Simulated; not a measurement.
```xyz
45

C     3.3754    5.0862   -0.0067
C     2.6943    4.0664   -0.0045
C     1.9045    2.8774   -0.0019
C     2.5576    1.6331   -0.0007
C     3.9930    1.5089   -0.0003
C     4.2651    0.1687    0.0024
C     2.9917   -0.5054    0.0025
N     1.9390    0.3942    0.0007
C     2.8753   -1.9059    0.0038
C     4.0659   -2.6932    0.0091
C     5.0907   -3.3669    0.0147
C     1.6312   -2.5595    0.0006
C     1.5069   -3.9948   -0.0013
C     0.1665   -4.2667   -0.0042
C    -0.5076   -2.9934   -0.0025
N     0.3922   -1.9408   -0.0003
C    -1.9082   -2.8769   -0.0011
C    -2.6963   -4.0670   -0.0013
C    -3.3732   -5.0896   -0.0005
C    -2.5618   -1.6327    0.0023
C    -3.9971   -1.5085    0.0056
C    -4.2692   -0.1681    0.0076
C    -2.9959    0.5060    0.0046
N    -1.9432   -0.3938    0.0021
C    -2.8791    1.9065    0.0030
C    -4.0687    2.6954    0.0008
C    -5.0898    3.3746   -0.0029
C    -1.6347    2.5598    0.0015
C    -1.5105    3.9952    0.0009
C    -0.1701    4.2674   -0.0005
C     0.5040    2.9941   -0.0006
N    -0.3958    1.9414    0.0006
H     3.9760    5.9848   -0.0079
H     4.6847    2.3574   -0.0015
H     5.2329   -0.3428    0.0044
H     5.9942   -3.9600    0.0184
H     2.3550   -4.6869   -0.0004
H    -0.3453   -5.2345   -0.0069
H    -3.9699   -5.9908    0.0000
H    -4.6889   -2.3569    0.0059
H    -5.2371    0.3432    0.0107
H    -5.9896    3.9734   -0.0063
H    -2.3590    4.6868    0.0013
H     0.3408    5.2355   -0.0012
Co   -0.0020    0.0002    0.0007
```

Geometry: PBE-D4/def2-SVP.

The calculation used an electronic-structure code, UKS PBE0-D4/def2-SVP.

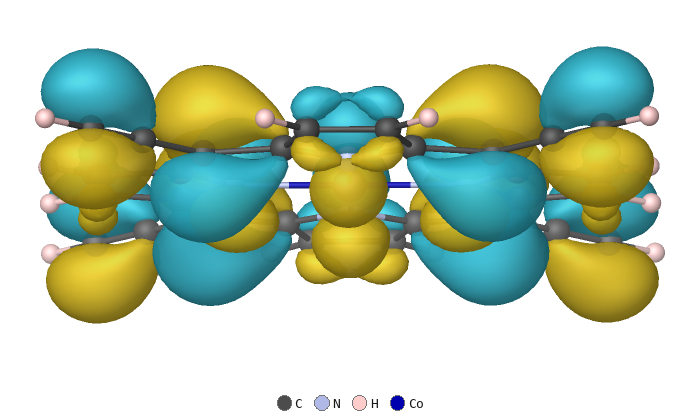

C28H12CoN4 (Co tetraethynylporphyrin) (doublet). The HOMO (α) at ±0.06 Å⁻³ᐟ² (yellow and cyan are the two phases), seen from one side.

**What is the character of this orbital?**

No atom holds more than about 10 % of it (Hirshfeld); by element the shares are C 85 % and N 15 %; it changes sign across the molecular plane (π type); it is ungerade (odd under inversion). Its energy is −5.74 eV.

Time and hardware: the PBE0-D4/def2-SVP single point behind this (45 atoms in its input) needed 23 s (wall time) on one NVIDIA H100 GPU, with 2 threads of AMD EPYC 7R13. Command: `dft run in.yaml --threads 2 --pin off --events-out ev --progress --plain --max-ram 32768MiB --backend cuda --devices 0, --max-vram 18GiB`. The host and GPU were shared with other jobs. The program was a development build.
